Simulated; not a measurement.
LaHg₂: geometry relaxation (part 1 of 2)

LaHg₂ (3 atoms in the cell), computed with DFT PBE, scalar-relativistic, plane waves, PAW, no spin polarisation.

The structure was built on a prototype by a generator; it need not be a known phase. Figures and captions count atoms from 1; the log counts them from 0 in places.

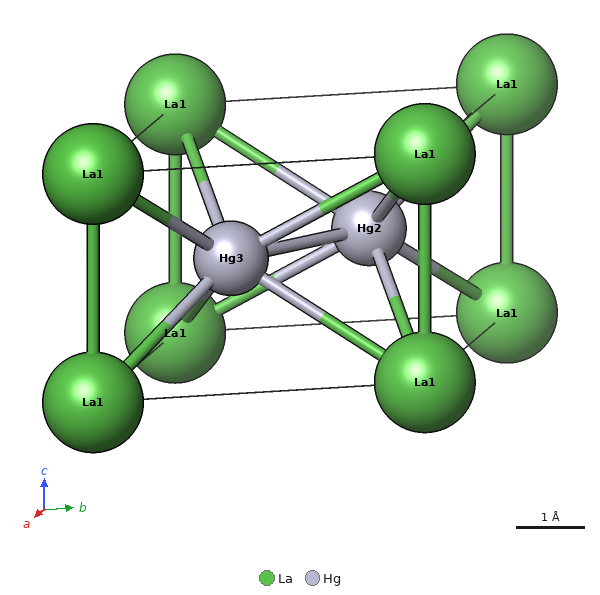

Fig. 1: The input geometry (ball-and-stick view of the cell of the calculation, seen slightly off an axis; atoms are numbered from 1 in the order of the input). An atom can appear more than once, as a periodic image.

### Key numbers

```csv
quantity,value
outcome,converged
space group (tolerance 0.01 Å),P6/mmm (191)
electrons treated,51
free energy,−33878.5082 eV
Fermi energy,14.146 eV
gap on the k-point mesh,none (metallic)
pressure,−0.01 GPa
final volume,80.88 Å³
largest force (length of the vector) at the end,under 0.001 eV/Å
final cell,"a = 5.094 Å, b = 5.094 Å, c = 3.600 Å, α = 90.00°, β = 90.00°, γ = 120.00°"
hardware,"4 threads of Arm Neoverse V1, 24 GiB of memory available, shared host"
wall time,16 s (CPU time 60 s)
peak memory,0.51 GiB
```

Spin–orbit coupling is left out, which matters for Hg.

### Input file
```yaml
crystal:
  lattice:
    - [5.1349016162, 0.0, 0.0]
    - [-2.5674508081, 4.4469552456, 0.0]
    - [0.0, 0.0, 3.4678441108]
  atoms:
    - { symbol: La, position: [0.0, 0.0, 0.0] }
    - { symbol: Hg, position: [0.3333333333, 0.6666666667, 0.5] }
    - { symbol: Hg, position: [0.6666666667, 0.3333333333, 0.5] }
basis:
  ecutwfc: 420
kpoints:
  mp_grid: { grid: [9, 9, 12] }
hamiltonian:
  xc: pbe
scf:
  occupations: { method: gaussian, width: 0.1 }
output:
  forces: true
  stress: true
  eigenvalues: true
relax:
  adjacent_minimum: "off"
  f_tol: 0.005
  max_steps: 80
  cell: { stress_tol: 0.05 }
```

Launch command:
```bash
dft run input.yaml --threads 4 --pin off --max-ram 10240MiB --backend cpu --events-out ev --progress --plain --runs-dir out
```

### Log
```
Engine: dft, aarch64-unknown-linux-gnu
Pseudopotentials: kind: paw
Pseudopotential: La, paw, valence charge 11, recommended cutoff 420 eV (normal), La.paw
Pseudopotential: Hg, paw, valence charge 20, recommended cutoff 420 eV (normal), Hg.paw
Functional definition: PBE
  parameter kappa = 0.804
  parameter beta = 0.06672455060314922
  exchange = pbe_x(kappa = kappa, mu = beta*pi^2/3)
  correlation = pbe_c(beta = beta)
Crystal: 3 atoms, lattice volume = 79.187 Å³
Basis set: ecut = 420 eV, 1565 PW (Γ), exchange–correlation on 72×72×48 points (8 copies of the dense FFT grid, shifted against one another)
Bands: 31, of which v1, the nominal top of the filled ones, is band 26 counted from 1 (25 counted from 0)
Symmetry: 24 space group operations
Space group: P6/mmm (ITA 191), of the structure as read, at distance tolerance 4.3e-5 Å
k-points: 84 of 972
Non-local potential: La, projectors of the file, l = 0: 3, l = 1: 2, l = 2: 2, l = 3: 3
Non-local potential: Hg, projectors of the file, l = 0: 3, l = 1: 2, l = 2: 2, l = 3: 1
PAW form: soft (Blöchl's): semilocal exchange-correlation on the pseudo side does not see the compensation charge
PAW one-centre angular grid: La, 590 points (default); XC on 64 Gauss nodes
PAW one-centre angular grid: Hg, 590 points (default); XC on 64 Gauss nodes
Initial density: superposition of atomic densities (neutral atoms: chi_scale 0, normalization atom), corrected by the library's trained network
Initial wavefunctions: pseudopotential atomic-orbital guess
Functional: x = pbe(κ = 0.804, μ = 0.2195149727645171), c = pbe(β = 0.06672455060314922)
SCF iter   1: F=—  HF=-33878.496799 eV  |F-HF|=—  |Δ(HF+E_count)|=         —  Δρ=2.64e-3  dr2=1.40e-2  ethr=1.77e-3  ⟨swp⟩=4.7  Hψ=8615  notcnv=0
preconditioner: auto → Kerker (q_TF=auto, 2.535 Å⁻¹)  [metal: Δε(μ)=0.010 eV  Ē_g=9.393 eV  σ=0.100 eV  W_gap=0.05  n_scr=26 (ndim 8)  ℏωp=24.0 eV  f_vac=0.000  D(μ)=2.32/eV (n_scr^D=20)]
SCF iter   2: F=—  HF=-33878.495963 eV  |F-HF|=—  |Δ(HF+E_count)|=   8.37e-4  Δρ=1.65e-3  dr2=5.90e-3  ethr=2.74e-5  ⟨swp⟩=1.9  Hψ=4121  notcnv=0
SCF iter   3: F=—  HF=-33878.494542 eV  |F-HF|=—  |Δ(HF+E_count)|=   1.42e-3  Δρ=3.01e-4  dr2=1.21e-4  ethr=1.16e-5  ⟨swp⟩=2.0  Hψ=3137  notcnv=0
SCF iter   4: F=—  HF=-33878.494528 eV  |F-HF|=—  |Δ(HF+E_count)|=   1.40e-5  Δρ=9.32e-5  dr2=8.27e-6  ethr=2.37e-7  ⟨swp⟩=2.0  Hψ=4402  notcnv=0
SCF iter   5: F=—  HF=-33878.494557 eV  |F-HF|=—  |Δ(HF+E_count)|=   2.90e-5  Δρ=3.28e-5  dr2=6.95e-7  ethr=1.62e-8  ⟨swp⟩=2.0  Hψ=4149  notcnv=0  defer=7
SCF iter   6: F=-33878.494557 eV  HF=-33878.494557 eV  |F-HF|=1.16e-10  |Δ(HF+E_count)|=   5.15e-8  Δρ=7.52e-6  dr2=5.22e-8  ethr=1.96e-10  ⟨swp⟩=8.2  Hψ=12338  notcnv=0
SCF 1 converged in 6 iterations: F = -33878.494557 eV  dr2 = 5.22e-8
  greatest PAW one-centre occupation: 1.000 electrons in one spin orbital (limit 2), on the Hg atom at site 2 (counted from 0), in its partial waves of l = 0
relax step   1: F+E_penalty+E_count = -33878.49455722 eV  Δ(F+E_penalty+E_count) = +0.000e0 eV  max|allowed force component| = 1.480e-16 eV/Å  Δτ_max = 0.0000 Å  P = +0.556 GPa  Ω = 79.187 Å³  (6 SCF iters, dr2 threshold 1.00e-7 eV, accepted)
Crystal: 3 atoms, lattice volume = 80.457 Å³
Initial density: handed on by an earlier stage of this run
Initial wavefunctions: those handed on with the density
iter 1 solved again at ethr=3.81e-5 eV; its pass at ethr=3.10e-3 eV (dr2=1.94e-2 eV) is discarded
SCF iter   1: F=—  HF=-33878.508877 eV  |F-HF|=—  |Δ(HF+E_count)|=         —  Δρ=2.70e-3  dr2=1.95e-2  ethr=3.81e-5  ⟨swp⟩=1.2  Hψ=14625  notcnv=0
preconditioner: auto → Kerker (q_TF=auto, 2.529 Å⁻¹)  [metal: Δε(μ)=0.008 eV  Ē_g=9.391 eV  σ=0.100 eV  W_gap=0.04  n_scr=26 (ndim 8)  ℏωp=23.8 eV  f_vac=0.000  D(μ)=2.47/eV (n_scr^D=20)]
SCF iter   2: F=—  HF=-33878.505686 eV  |F-HF|=—  |Δ(HF+E_count)|=   3.19e-3  Δρ=1.53e-3  dr2=6.40e-3  ethr=3.81e-5  ⟨swp⟩=1.9  Hψ=2782  notcnv=0
SCF iter   3: F=—  HF=-33878.504128 eV  |F-HF|=—  |Δ(HF+E_count)|=   1.56e-3  Δρ=3.06e-4  dr2=1.86e-4  ethr=1.25e-5  ⟨swp⟩=2.0  Hψ=3123  notcnv=0
SCF iter   4: F=—  HF=-33878.504124 eV  |F-HF|=—  |Δ(HF+E_count)|=   3.61e-6  Δρ=8.90e-5  dr2=6.43e-6  ethr=3.66e-7  ⟨swp⟩=2.1  Hψ=4370  notcnv=0
SCF iter   5: F=—  HF=-33878.504124 eV  |F-HF|=—  |Δ(HF+E_count)|=   2.76e-7  Δρ=3.08e-5  dr2=7.69e-7  ethr=1.26e-8  ⟨swp⟩=2.0  Hψ=4408  notcnv=0
SCF iter   6: F=-33878.504124 eV  HF=-33878.504124 eV  |F-HF|=2.63e-8  |Δ(HF+E_count)|=   7.47e-8  Δρ=9.48e-6  dr2=9.90e-8  ethr=5.88e-10  ⟨swp⟩=7.5  Hψ=12879  notcnv=0
SCF 2 converged in 6 iterations: F = -33878.504124 eV  dr2 = 9.90e-8
relax step   2: F+E_penalty+E_count = -33878.50412411 eV  Δ(F+E_penalty+E_count) = -9.567e-3 eV  max|allowed force component| = 2.035e-16 eV/Å  Δτ_max = 0.0000 Å  P = -0.078 GPa  Ω = 80.457 Å³  energy of the carried Pulay correction = -2.774e-4 eV  (6 SCF iters, dr2 threshold 3.00e-7 eV, accepted)
Crystal: 3 atoms, lattice volume = 80.636 Å³
Basis set: ecut = 420 eV, 1579 PW (Γ), exchange–correlation on 72×72×48 points (8 copies of the dense FFT grid, shifted against one another)
iter 1 solved again at ethr=1.86e-5 eV; its pass at ethr=3.10e-3 eV (dr2=9.48e-3 eV) is discarded
SCF iter   1: F=—  HF=-33878.509821 eV  |F-HF|=—  |Δ(HF+E_count)|=         —  Δρ=2.20e-3  dr2=9.61e-3  ethr=1.86e-5  ⟨swp⟩=2.0  Hψ=15611  notcnv=0
preconditioner: auto → Kerker (q_TF=auto, 2.528 Å⁻¹)  [metal: Δε(μ)=0.016 eV  Ē_g=9.336 eV  σ=0.100 eV  W_gap=0.09  n_scr=26 (ndim 8)  ℏωp=23.8 eV  f_vac=0.000  D(μ)=2.58/eV (n_scr^D=20)]
SCF iter   2: F=—  HF=-33878.508442 eV  |F-HF|=—  |Δ(HF+E_count)|=   1.38e-3  Δρ=1.34e-3  dr2=3.61e-3  ethr=1.86e-5  ⟨swp⟩=1.3  Hψ=2659  notcnv=0
SCF iter   3: F=—  HF=-33878.507597 eV  |F-HF|=—  |Δ(HF+E_count)|=   8.45e-4  Δρ=1.74e-4  dr2=4.62e-5  ethr=7.09e-6  ⟨swp⟩=2.0  Hψ=3409  notcnv=0
SCF iter   4: F=—  HF=-33878.507626 eV  |F-HF|=—  |Δ(HF+E_count)|=   2.90e-5  Δρ=6.25e-5  dr2=3.00e-6  ethr=9.06e-8  ⟨swp⟩=2.0  Hψ=4626  notcnv=0
SCF iter   5: F=-33878.507627 eV  HF=-33878.507627 eV  |F-HF|=2.79e-8  |Δ(HF+E_count)|=   6.41e-7  Δρ=1.50e-5  dr2=1.90e-7  ethr=5.88e-10  ⟨swp⟩=7.8  Hψ=14121  notcnv=0
SCF 3 converged in 5 iterations: F = -33878.507627 eV  dr2 = 1.90e-7
relax step   3: F+E_penalty+E_count = -33878.50762674 eV  Δ(F+E_penalty+E_count) = -3.503e-3 eV  max|allowed force component| = 8.635e-17 eV/Å  Δτ_max = 0.0000 Å  P = +0.206 GPa  Ω = 80.636 Å³  energy of the carried Pulay correction = -3.202e-4 eV  (5 SCF iters, dr2 threshold 3.00e-7 eV, accepted)
Crystal: 3 atoms, lattice volume = 80.877 Å³
iter 1 solved again at ethr=4.10e-7 eV; its pass at ethr=3.10e-3 eV (dr2=2.09e-4 eV) is discarded
SCF iter   1: F=—  HF=-33878.507866 eV  |F-HF|=—  |Δ(HF+E_count)|=         —  Δρ=3.72e-4  dr2=1.98e-4  ethr=4.10e-7  ⟨swp⟩=2.8  Hψ=14175  notcnv=0
preconditioner: auto → Kerker (q_TF=auto, 2.526 Å⁻¹)  [metal: Δε(μ)=0.002 eV  Ē_g=9.309 eV  σ=0.100 eV  W_gap=0.01  n_scr=26 (ndim 8)  ℏωp=23.7 eV  f_vac=0.000  D(μ)=2.47/eV (n_scr^D=20)]
SCF iter   2: F=—  HF=-33878.507826 eV  |F-HF|=—  |Δ(HF+E_count)|=   4.01e-5  Δρ=1.86e-4  dr2=4.90e-5  ethr=3.87e-7  ⟨swp⟩=2.2  Hψ=4388  notcnv=0
SCF iter   3: F=—  HF=-33878.507834 eV  |F-HF|=—  |Δ(HF+E_count)|=   7.45e-6  Δρ=6.09e-5  dr2=4.12e-6  ethr=9.62e-8  ⟨swp⟩=2.0  Hψ=4086  notcnv=0
SCF iter   4: F=-33878.507833 eV  HF=-33878.507833 eV  |F-HF|=2.09e-8  |Δ(HF+E_count)|=   5.98e-7  Δρ=1.34e-5  dr2=1.73e-7  ethr=3.65e-10  ⟨swp⟩=6.0  Hψ=14285  notcnv=0
SCF 4 converged in 4 iterations: F = -33878.507833 eV  dr2 = 1.73e-7
relax step   4: F+E_penalty+E_count = -33878.50783290 eV  Δ(F+E_penalty+E_count) = -2.062e-4 eV  max|allowed force component| = 2.282e-16 eV/Å  Δτ_max = 0.0000 Å  P = -0.012 GPa  Ω = 80.877 Å³  energy of the carried Pulay correction = -3.712e-4 eV  (4 SCF iters, dr2 threshold 1.86e-7 eV, accepted)
Basis set: ecut = 420 eV, 1579 PW (Γ), exchange–correlation on 72×72×50 points (8 copies of the dense FFT grid, shifted against one another)
Initial wavefunctions: pseudopotential atomic-orbital guess (no wavefunctions were taken with the density)
iter 1 solved again at ethr=2.98e-8 eV; its pass at ethr=3.10e-3 eV (dr2=1.52e-5 eV) is discarded
SCF iter   1: F=—  HF=-33878.507891 eV  |F-HF|=—  |Δ(HF+E_count)|=         —  Δρ=2.17e-4  dr2=1.51e-6  ethr=2.98e-8  ⟨swp⟩=4.0  Hψ=18385  notcnv=0
preconditioner: auto → Kerker (q_TF=auto, 2.526 Å⁻¹)  [metal: Δε(μ)=0.002 eV  Ē_g=9.299 eV  σ=0.100 eV  W_gap=0.01  n_scr=26 (ndim 8)  ℏωp=23.7 eV  f_vac=0.000  D(μ)=2.47/eV (n_scr^D=20)]
SCF iter   2: F=—  HF=-33878.508113 eV  |F-HF|=—  |Δ(HF+E_count)|=   2.22e-4  Δρ=1.10e-4  dr2=4.01e-7  ethr=2.96e-9  ⟨swp⟩=1.8  Hψ=3558  notcnv=0
SCF iter   3: F=—  HF=-33878.508182 eV  |F-HF|=—  |Δ(HF+E_count)|=   6.97e-5  Δρ=4.57e-6  dr2=1.24e-8  ethr=7.86e-10  ⟨swp⟩=2.4  Hψ=4278  notcnv=0
SCF iter   4: F=—  HF=-33878.508182 eV  |F-HF|=—  |Δ(HF+E_count)|=   4.40e-8  Δρ=1.76e-6  dr2=2.57e-9  ethr=2.43e-11  ⟨swp⟩=2.0  Hψ=4025  notcnv=0
SCF iter   5: F=-33878.508182 eV  HF=-33878.508182 eV  |F-HF|=0.00e0  |Δ(HF+E_count)|=   7.44e-9  Δρ=2.14e-7  dr2=2.45e-11  ethr=1.00e-12  ⟨swp⟩=5.6  Hψ=14968  notcnv=0
SCF 5 converged in 5 iterations: F = -33878.508182 eV  dr2 = 2.45e-11
relax step   5: F+E_penalty+E_count = -33878.50818228 eV  Δ(F+E_penalty+E_count) = -3.494e-4 eV  max|allowed force component| = 2.159e-16 eV/Å  Δτ_max = 0.0000 Å  P = -0.014 GPa  Ω = 80.877 Å³  stress off target by 1.43e-2 GPa  SCF on the basis re-selected at this cell (its energy is not comparable with the rows above)  (5 SCF iters)
```

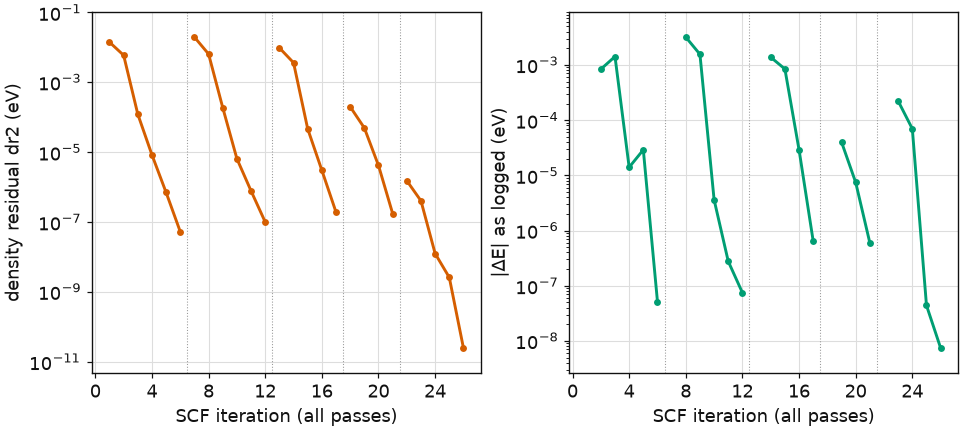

Fig. 2: Convergence of the self-consistent field: density residual dr2 and size of the energy change against the SCF iteration. The dotted lines part the SCF passes of the relaxation: geometry steps, rejected trials and re-solves on a re-selected basis. The 5 passes take 4 to 6 iterations each, 26 in all.
